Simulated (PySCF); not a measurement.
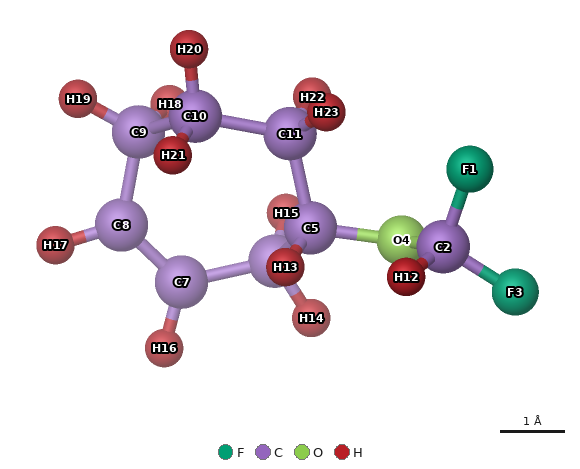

This is the input geometry for a relaxation of C$_{8}$H$_{12}$F$_{2}$O. The picture is a ball-and-stick view, seen from a free direction.

The start comes from GFN2-xTB.

Theory: PBE0-D3(BJ)/def2-SVP geometry optimisation, gas phase in PySCF 2.14.0, density-fitted response routines.

```xyz
23

F     3.0354    2.0367   -0.0355
C     3.0524    0.6704   -0.0212
F     4.2426    0.3301   -0.5439
O     2.0805    0.1353   -0.7648
C     0.8200   -0.1119   -0.1137
C     0.1390   -1.2222   -0.9205
C    -0.9151   -1.9299   -0.1227
C    -2.0003   -1.3398    0.3523
C    -2.3240    0.1109    0.1549
C    -1.2813    1.0461    0.7780
C    -0.0008    1.1763   -0.0436
H     3.0390    0.3691    1.0471
H     1.0271   -0.4763    0.9052
H     0.9106   -1.9253   -1.2332
H    -0.2960   -0.7812   -1.8202
H    -0.7491   -2.9805    0.0663
H    -2.7111   -1.9180    0.9254
H    -2.3938    0.3270   -0.9150
H    -3.2958    0.3247    0.6014
H    -1.7188    2.0426    0.8694
H    -1.0392    0.6964    1.7841
H    -0.2441    1.4843   -1.0626
H     0.6182    1.9620    0.3959
```

What does the optimiser find from here?

Answer. H12 moves most after the best rigid fit: 0.27 Å. Largest moves by element: H 0.27 Å, F 0.24 Å, C 0.10 Å, O 0.07 Å. Some distances before and after: C8–H17 1.081 → 1.095 Å, C7–H16 1.080 → 1.095 Å, C7–C8 1.323 → 1.337 Å, C6–H15 1.092 → 1.106 Å. Bond angles that change, for instance: C5–C6–C7 112.0° → 114.9°, C8–C9–C10 112.9° → 115.0°. The energy falls by 8.31 kJ/mol in 15 geometry steps. Cost: 11 min on 1 thread of Intel(R) Xeon(R) Platinum 8488C, with other jobs on the host.

History of the run:

| step | E − E(0), kJ/mol |
| --- | --- |
| 0 | 0.00 |
| 1 | -7.14 |
| 2 | -7.51 |
| 3 | -7.69 |
| 4 | -7.80 |
| 5 | -7.88 |
| 6 | -7.97 |
| 7 | -8.08 |
| 8 | -8.17 |
| 9 | -8.13 |
| 10 | -8.27 |
| 11 | -8.29 |
| 12 | -8.29 |
| 13 | -8.30 |
| 14 | -8.31 |
| 15 | -8.31 |

Final geometry:

```xyz
23

F     2.9831    1.9869    0.1918
C     3.0869    0.6528   -0.0403
F     4.2143    0.4633   -0.7274
O     2.0643    0.1978   -0.7855
C     0.8380   -0.0813   -0.1066
C     0.2046   -1.2485   -0.8548
C    -0.9208   -1.9287   -0.1292
C    -2.0318   -1.3368    0.3227
C    -2.3582    0.1249    0.1925
C    -1.3011    1.0761    0.7556
C    -0.0144    1.1799   -0.0526
H     3.1613    0.1527    0.9455
H     1.0733   -0.4106    0.9250
H     1.0061   -1.9705   -1.0650
H    -0.1376   -0.8766   -1.8384
H    -0.8169   -3.0073    0.0275
H    -2.7739   -1.9677    0.8238
H    -2.5219    0.3704   -0.8746
H    -3.3176    0.3231    0.6934
H    -1.7376    2.0860    0.8179
H    -1.0672    0.7805    1.7933
H    -0.2441    1.4722   -1.0926
H     0.6063    1.9882    0.3611
```

The end point in the same view:

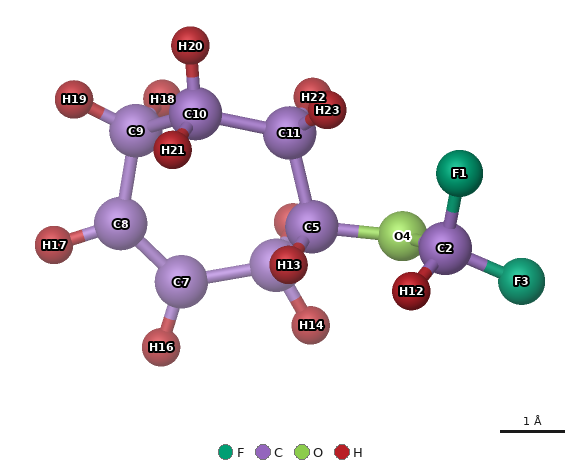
